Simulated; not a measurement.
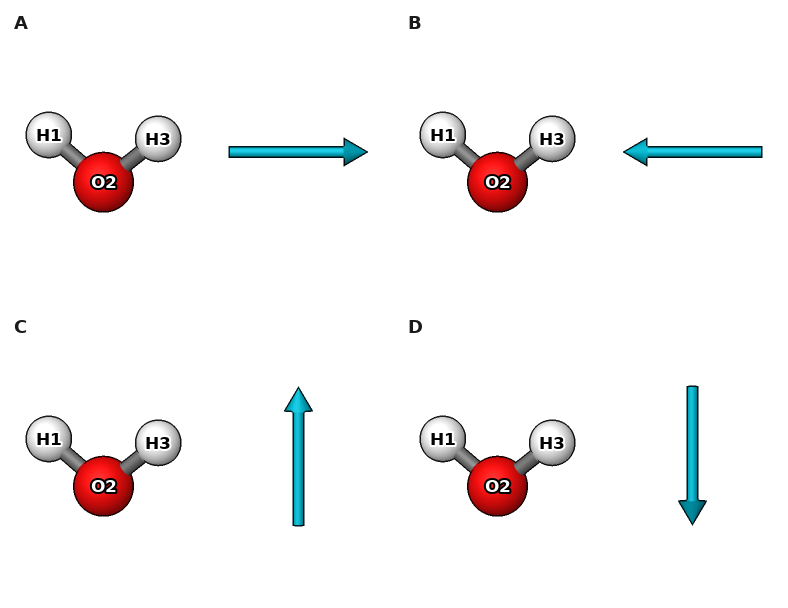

The same molecule four times, each with an arrow. Computed geometry: PBE0-D4/def2-TZVP optimisation. Properties computed with RKS PBE0-D4/def2-TZVP.

### Which arrow points along the dipole moment, from the negative to the positive end?

C. The dipole moment is 2.07 D; it points from the side of O2 to the side of H1, H3 (the outermost atoms at the two ends).

Run time: the PBE0-D4/def2-TZVP vibrational analysis behind this (3 atoms in its input) needed 0.5 s of wall time on 8 threads of Arm Neoverse V1. The host was shared, so the time is rough. The program was a development build.
